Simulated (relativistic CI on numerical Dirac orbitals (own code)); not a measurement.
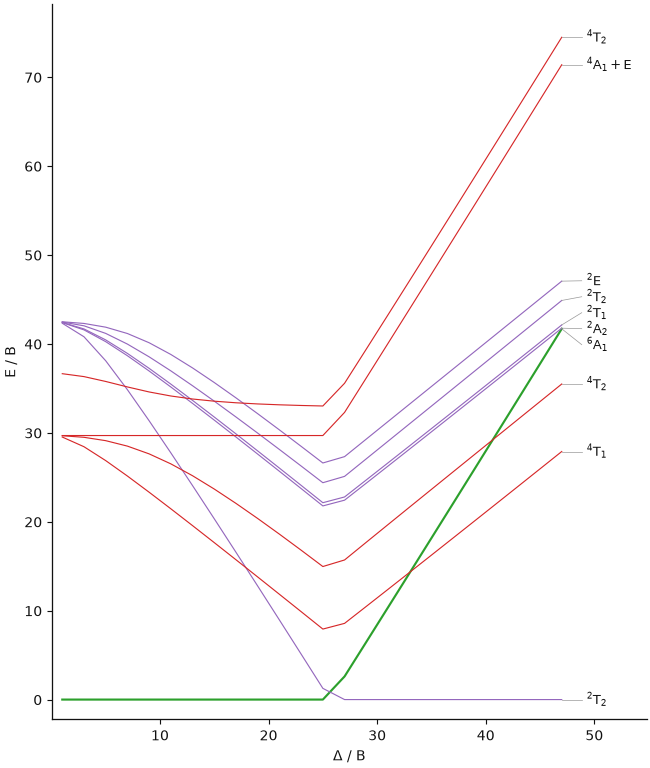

Energies of the terms of d⁵ in an octahedral field as Δ is swept, with B = 330 cm⁻¹, C = 1,300 cm⁻¹. Parametric ligand-field model of a d shell (Racah B and C, crystal field, no spin-orbit coupling), computed by exact diagonalisation. Parity subscripts are left off.

Where does the ground state change, and which bands are spin-allowed?

Answer. The ground state changes: ⁶A₁ from Δ/B = 1.00, then ²T₂ from Δ/B = 27.0. This is a change of spin, from S = 2.5 to S = 0.5, between Δ/B = 25.0 and Δ/B = 27.0. At Δ/B = 37.0 the lowest spin-allowed transitions from ²T₂ go to ²A₂ at 10,600 cm⁻¹ (946 nm), ²T₁ at 10,700 cm⁻¹ (935 nm) and ²T₂ at 11,500 cm⁻¹ (866 nm).
